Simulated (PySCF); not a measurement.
## Geometry relaxation, with input and output: C4H7ClSi

The run: geometry relaxation of C4H7ClSi. Method and program: PBE0-D3(BJ)/def2-SVP geometry optimisation, gas phase (PySCF 2.14.0).

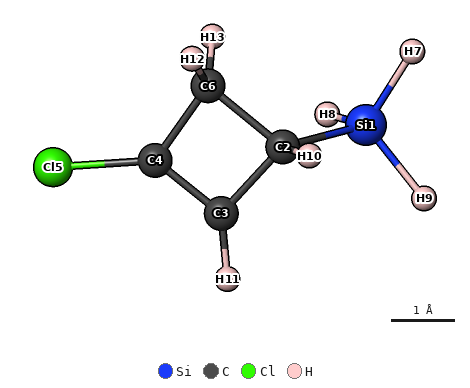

Fig. 1: The input geometry (ball-and-stick view, seen at a tilt; atoms are numbered from 1 in the order of the input).

Input file
```
{"job": {"xc": "PBE0", "basis": "def2-SVP", "d3": "d3bj", "grid": 1, "shake": 0.01, "kind": "geom"}, "charge": 0, "multiplicity": 1}
Si    -1.852410    -0.028910    -0.059690
C     -0.112650     0.229140     0.601790
C      0.764220     1.119240    -0.234120
C      1.656450     0.132280    -0.516160
Cl     3.035530    -0.015620    -1.476090
C      0.892570    -0.905530     0.281050
H     -2.510000    -1.060390     0.719030
H     -1.782440    -0.380230    -1.477930
H     -2.603720     1.261140     0.107100
H     -0.117780     0.501030     1.671360
H      0.721660     2.159110    -0.472680
H      1.446460    -1.296400     1.149420
H      0.467930    -1.731760    -0.303380
```

The first line tells a small driver script what to run in PySCF; the rest is the geometry in Å.

Machine: 1 CPU thread, shared host.

Run as:
```bash
OMP_NUM_THREADS=1 python <driver script> task.json out
```

Log
```
step   0  E = -905.46728804  max force = 0.033134
step   1  E = -905.46914147  max force = 0.020378
step   2  E = -905.47033327  max force = 0.004496
step   3  E = -905.47067019  max force = 0.004967
step   4  E = -905.47081120  max force = 0.001283
step   5  E = -905.47085253  max force = 0.000760
step   6  E = -905.47087903  max force = 0.000578
step   7  E = -905.47088804  max force = 0.000264
optimisation converged
```

Trajectory as extended XYZ (Å, eV, eV/Å), 8 frames, from step=0 to step=7
```
13
Properties=species:S:1:pos:R:3:forces:R:3 step=0 energy=-24639.01990
Si   -1.8524   -0.0289   -0.0597    0.2028   1.0132   0.3276
C    -0.1127    0.2291    0.6018    0.2408   0.1333   0.0812
C     0.7642    1.1192   -0.2341    1.0814  -0.9453  -0.0934
C     1.6564    0.1323   -0.5162   -1.7038   0.3217   0.5962
Cl    3.0355   -0.0156   -1.4761    0.4103   0.0215  -0.2161
C     0.8926   -0.9055    0.2811    0.5616  -0.0822  -0.1005
H    -2.5100   -1.0604    0.7190   -0.4860  -0.6789   0.3769
H    -1.7824   -0.3802   -1.4779   -0.0054  -0.2037  -0.5677
H    -2.6037    1.2611    0.1071   -0.0386  -0.1206  -0.0799
H    -0.1178    0.5010    1.6714   -0.1536  -0.0094   0.0384
H     0.7217    2.1591   -0.4727   -0.0963   0.9015  -0.2851
H     1.4465   -1.2964    1.1494   -0.1143  -0.1046   0.0089
H     0.4679   -1.7318   -0.3034    0.1012  -0.2465  -0.0864
13
Properties=species:S:1:pos:R:3:forces:R:3 step=1 energy=-24639.07034
Si   -1.8003    0.1243    0.2586   -0.0234  -0.1279  -0.0974
C     0.0409    0.2196    0.6800   -0.0270   0.0888   0.1420
C     0.8464    1.0954   -0.2631   -0.7073   0.4145  -0.0921
C     1.4270    0.0378   -0.8295    1.0479  -0.1082  -0.0742
Cl    2.6087   -0.1138   -2.0709   -0.2375  -0.0682   0.0581
C     0.8621   -0.9826    0.1046   -0.2225  -0.2737  -0.1741
H    -2.4971   -0.9361    1.0563    0.0397   0.0481   0.0244
H    -1.8791   -0.2419   -1.1912   -0.0650   0.0322   0.0262
H    -2.4947    1.4278    0.4829    0.0195   0.0283   0.0169
H     0.2014    0.4073    1.7553    0.0467  -0.0133   0.0300
H     0.8335    2.1697   -0.4738    0.1018  -0.1238   0.0867
H     1.5863   -1.4065    0.8170    0.0117   0.0178  -0.0111
H     0.2937   -1.8100   -0.3608    0.0154   0.0854   0.0645
13
Properties=species:S:1:pos:R:3:forces:R:3 step=2 energy=-24639.10277
Si   -1.8118    0.1186    0.2649   -0.0062  -0.0375  -0.0006
C     0.0351    0.2202    0.6673   -0.0642  -0.0627  -0.2312
C     0.8249    1.0978   -0.2854   -0.0423   0.0882  -0.1149
C     1.4835    0.0541   -0.8129    0.0720  -0.1253   0.1427
Cl    2.6804   -0.1407   -2.0259   -0.1784   0.0876   0.0613
C     0.8627   -0.9779    0.0832    0.1254  -0.0028   0.1184
H    -2.4872   -0.9331    1.0881    0.0081   0.0099   0.0191
H    -1.9400   -0.2428   -1.1809   -0.0263   0.0137   0.0093
H    -2.4921    1.4272    0.5093    0.0085   0.0100   0.0053
H     0.2017    0.4049    1.7433    0.0552   0.0124  -0.0321
H     0.8058    2.1691   -0.4910    0.0627   0.0189   0.0346
H     1.5692   -1.4140    0.8056   -0.0252  -0.0690   0.0350
H     0.2965   -1.7923   -0.4003    0.0107   0.0565  -0.0468
13
Properties=species:S:1:pos:R:3:forces:R:3 step=3 energy=-24639.11194
Si   -1.8175    0.1142    0.2619    0.0040   0.0083   0.0630
C     0.0334    0.2156    0.6505   -0.1549  -0.0348  -0.1033
C     0.8232    1.1003   -0.2960    0.0760  -0.2554   0.0336
C     1.5006    0.0519   -0.7939   -0.0749   0.1377  -0.0245
Cl    2.6857   -0.1105   -2.0139    0.0320  -0.0253  -0.0497
C     0.8678   -0.9866    0.0840    0.1461   0.1590   0.1371
H    -2.4821   -0.9253    1.1080   -0.0051  -0.0061   0.0077
H    -1.9813   -0.2498   -1.1786   -0.0008  -0.0007  -0.0039
H    -2.4829    1.4299    0.5134    0.0044  -0.0007  -0.0018
H     0.2022    0.4040    1.7251    0.0095   0.0178   0.0034
H     0.8149    2.1715   -0.4982    0.0167   0.0125   0.0009
H     1.5583   -1.4316    0.8180   -0.0467  -0.0350   0.0126
H     0.3065   -1.7927   -0.4150   -0.0064   0.0227  -0.0751
13
Properties=species:S:1:pos:R:3:forces:R:3 step=4 energy=-24639.11577
Si   -1.8247    0.1109    0.2633    0.0107   0.0146   0.0501
C     0.0277    0.2133    0.6423   -0.0246  -0.0296  -0.0648
C     0.8260    1.0965   -0.2965    0.0302  -0.0210   0.0330
C     1.5121    0.0556   -0.7917   -0.0660   0.0152   0.0094
Cl    2.6916   -0.1089   -2.0160    0.0496  -0.0082  -0.0254
C     0.8755   -0.9823    0.0836    0.0547   0.0272   0.0566
H    -2.4836   -0.9234    1.1207    0.0022  -0.0026  -0.0009
H    -2.0044   -0.2556   -1.1745    0.0022  -0.0056  -0.0049
H    -2.4834    1.4296    0.5171    0.0027  -0.0037  -0.0011
H     0.1950    0.4040    1.7168   -0.0037   0.0159   0.0128
H     0.8236    2.1690   -0.4930   -0.0149   0.0192  -0.0179
H     1.5530   -1.4353    0.8251   -0.0321  -0.0110  -0.0051
H     0.3205   -1.7825   -0.4316   -0.0111  -0.0105  -0.0416
13
Properties=species:S:1:pos:R:3:forces:R:3 step=5 energy=-24639.11690
Si   -1.8280    0.1092    0.2682   -0.0027   0.0062   0.0217
C     0.0252    0.2121    0.6351   -0.0075  -0.0117  -0.0391
C     0.8258    1.0965   -0.3002    0.0264   0.0376   0.0291
C     1.5193    0.0582   -0.7896   -0.0371  -0.0114  -0.0006
Cl    2.7092   -0.1046   -2.0055    0.0282  -0.0005  -0.0028
C     0.8766   -0.9816    0.0789    0.0182  -0.0106   0.0201
H    -2.4800   -0.9229    1.1336    0.0025  -0.0013  -0.0025
H    -2.0190   -0.2609   -1.1676   -0.0016  -0.0037  -0.0012
H    -2.4833    1.4289    0.5239   -0.0013  -0.0008   0.0001
H     0.1917    0.4050    1.7099    0.0057   0.0034   0.0016
H     0.8226    2.1696   -0.4970   -0.0194  -0.0042  -0.0143
H     1.5431   -1.4414    0.8252   -0.0049  -0.0128  -0.0059
H     0.3255   -1.7773   -0.4496   -0.0063   0.0096  -0.0064
13
Properties=species:S:1:pos:R:3:forces:R:3 step=6 energy=-24639.11762
Si   -1.8320    0.1072    0.2744   -0.0066  -0.0004  -0.0028
C     0.0232    0.2110    0.6266   -0.0097   0.0086  -0.0088
C     0.8259    1.0980   -0.3044    0.0215   0.0297   0.0146
C     1.5272    0.0618   -0.7872   -0.0051  -0.0132  -0.0109
Cl    2.7331   -0.0981   -1.9896    0.0006   0.0061   0.0146
C     0.8774   -0.9810    0.0723    0.0001  -0.0164   0.0016
H    -2.4742   -0.9240    1.1480    0.0016  -0.0010  -0.0014
H    -2.0371   -0.2669   -1.1587   -0.0027  -0.0002   0.0019
H    -2.4857    1.4269    0.5336   -0.0015  -0.0003   0.0008
H     0.1908    0.4052    1.7014    0.0114  -0.0067  -0.0040
H     0.8187    2.1709   -0.5035   -0.0142  -0.0109  -0.0084
H     1.5337   -1.4505    0.8213    0.0094  -0.0079  -0.0063
H     0.3278   -1.7697   -0.4689   -0.0048   0.0125   0.0092
13
Properties=species:S:1:pos:R:3:forces:R:3 step=7 energy=-24639.11786
Si   -1.8340    0.1058    0.2777   -0.0023  -0.0029  -0.0067
C     0.0226    0.2107    0.6227   -0.0116   0.0109   0.0028
C     0.8260    1.0993   -0.3064    0.0085   0.0112   0.0072
C     1.5307    0.0641   -0.7863    0.0082  -0.0076  -0.0136
Cl    2.7460   -0.0924   -1.9799   -0.0079   0.0048   0.0127
C     0.8777   -0.9806    0.0685   -0.0013  -0.0086  -0.0002
H    -2.4704   -0.9263    1.1545    0.0006  -0.0008  -0.0004
H    -2.0467   -0.2692   -1.1541   -0.0011   0.0014   0.0015
H    -2.4880    1.4247    0.5401   -0.0007   0.0000   0.0010
H     0.1923    0.4039    1.6974    0.0090  -0.0065  -0.0034
H     0.8147    2.1715   -0.5078   -0.0059  -0.0050  -0.0036
H     1.5309   -1.4557    0.8167    0.0068  -0.0033  -0.0033
H     0.3271   -1.7649   -0.4778   -0.0021   0.0063   0.0059
```

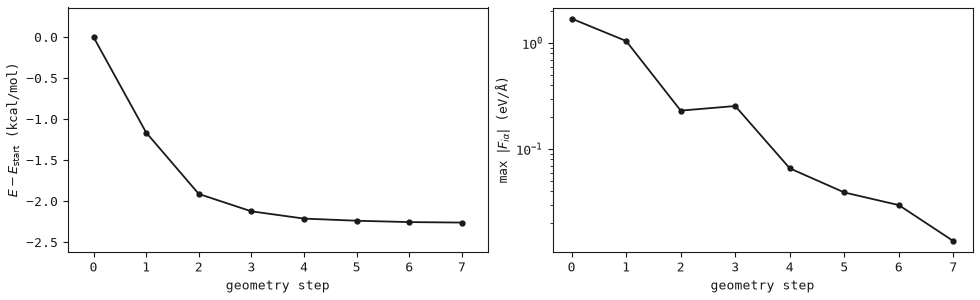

Fig. 2: Progress of the relaxation, step by step (steps are counted from 0).

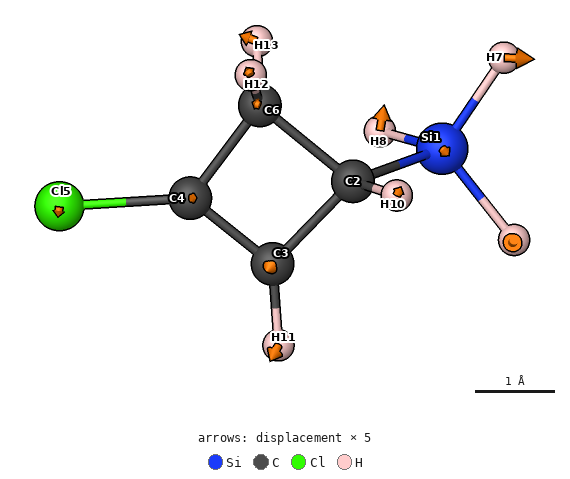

Fig. 3: The starting structure with the displacements as orange arrows, magnified 5 times (ball-and-stick view, seen at a tilt). The two geometries are laid on each other by the best rigid fit. The atom that moves furthest after the best rigid fit is H7 (0.082 Å). By element the largest moves are H 0.082 Å, C 0.044 Å, Si 0.031 Å, Cl 0.031 Å. Distances before and after: Si1–H7 1.450 → 1.496 Å, Si1–H8 1.463 → 1.495 Å, C4–Cl5 1.687 → 1.711 Å, C3–H11 1.068 → 1.091 Å. Among the angles that change: C3–C4–C6 93.3° → 96.0°, H7–Si1–H8 111.8° → 109.1°, C2–Si1–H9 107.8° → 110.4°. The energy falls by 2.26 kcal/mol in 7 geometry steps. The largest force component goes from 1.7 to 0.014 eV/Å. (Atoms are counted from 1 in the order of the input.)

Summary

| quantity | value |
| --- | --- |
| outcome | converged |
| total energy | −905.470888 hartree |
| dipole moment | 1.17 D |
| point group | C1 |
| wall time | 78 s |
| peak memory | 0.5 GiB |

Hardware used: one thread of Arm Neoverse N1. The machine was shared with other jobs.
